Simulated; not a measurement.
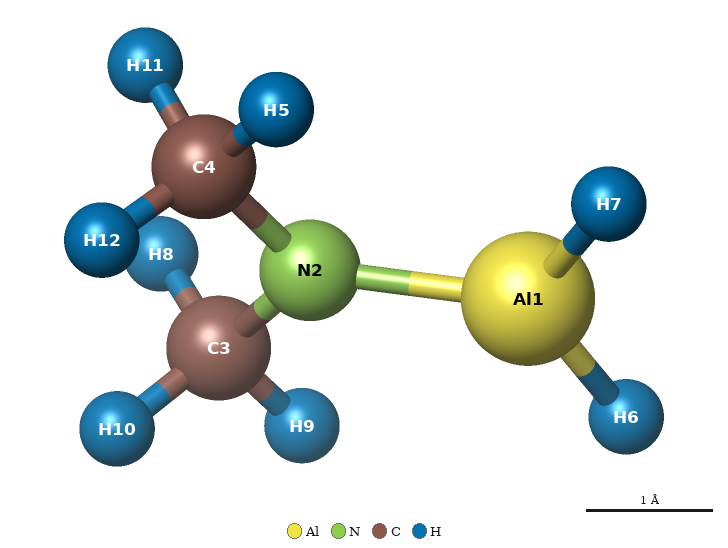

The view is orthographic, and the bar gives the scale. Computed geometry: PBE0-D4/def2-TZVP optimisation.

Reconstruct the coordinates (Å) as seen: x to the right, y up, z towards the viewer, origin at the mean of the atomic positions.

```xyz
12
C2H8AlN
Al   1.82  -0.24   0.29
N    0.08  -0.01   0.01
C   -0.65  -0.63  -1.07
C   -0.76   0.81   0.84
H   -0.19   1.27   1.65
H    2.60  -1.18  -0.72
H    2.46   0.52   1.53
H   -1.11   0.12  -1.73
H    0.02  -1.25  -1.68
H   -1.46  -1.27  -0.69
H   -1.23   1.62   0.26
H   -1.58   0.23   1.30
```

A run of the PBE0-D4/def2-TZVP calculation behind this (12 atoms in its input) took 43 s (wall time) on 4 threads of Arm Neoverse V2. The host was shared with other jobs. The program was a development build.
